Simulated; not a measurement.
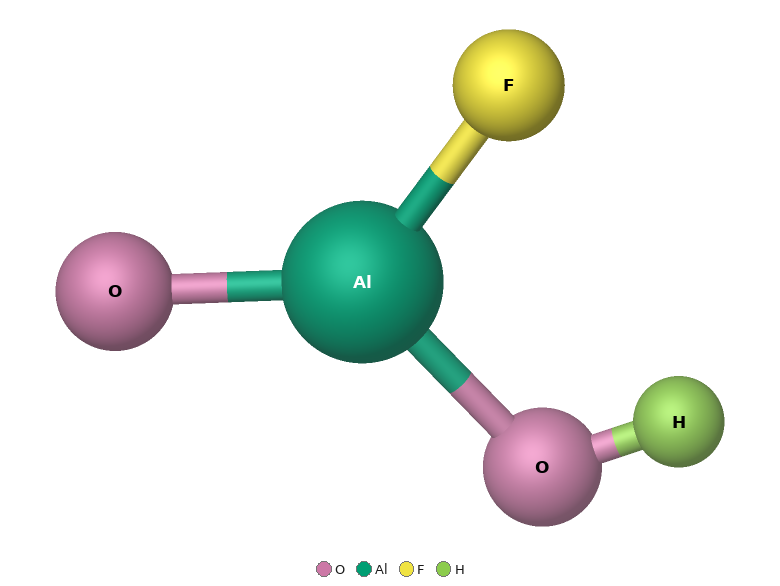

The picture shows a molecular structure as a ball-and-stick model.

The species has charge −1 and is a spin singlet. Computed geometry: PBE0-D4/def2-TZVPD optimisation. No frequency run is at hand to confirm it as a minimum.

What does the picture show?

Formula AlFHO₂⁻. As SMILES it reads `[O-][Al]([OH])[F]`. The point group is Cs. All atoms lie on one plane. Coordination: 1 Al trigonal planar; 1 O bent.

Time and hardware: the PBE0-D4/def2-TZVPD relaxation behind this (5 atoms in its input) needed 27 s of wall time on 2 threads of Arm Neoverse V1. The host was shared, so the time is rough. The program was a development build.
